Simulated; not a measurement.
# YN: crystal structure

YN, cubic, space group Pm3̄m (No. 221), a = 2.932 Å. This is the relaxed structure, by LDA.

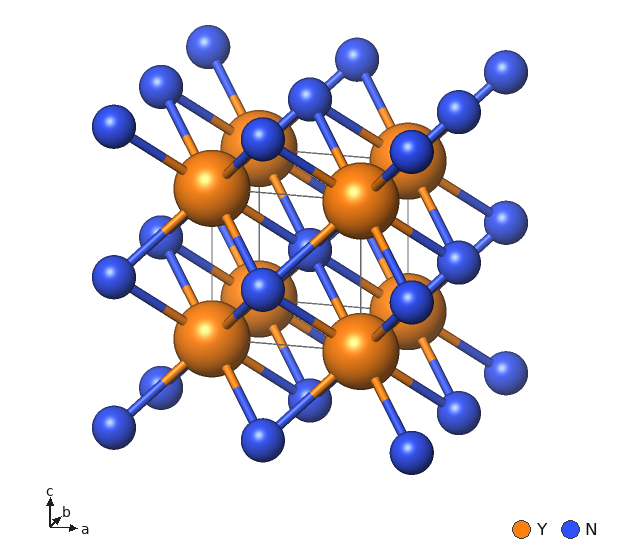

Atoms beyond the cell are drawn where they complete the neighbours of those inside.

Each Y has eight N neighbours, 2.54 Å away, at the corners of a regular cube. The YN₈ cubes share faces, edges and corners with one another. Each N is bound to eight Y. Taken together, the bonds run through the whole crystal in three dimensions.

With 1 formula unit in a cell of 25.2 Å³ the density is 6.78 g/cm³. This arrangement was built for the calculation; it isn't taken from a measured crystal.

Run time: 1.4 s on 4 threads of Intel Xeon Platinum 8259CL at 2.50GHz (Skylake/Cascade Lake), shared host (cell relaxation, LDA, YN, 2 atoms, k-mesh 12×12×12, cutoff 420 eV).
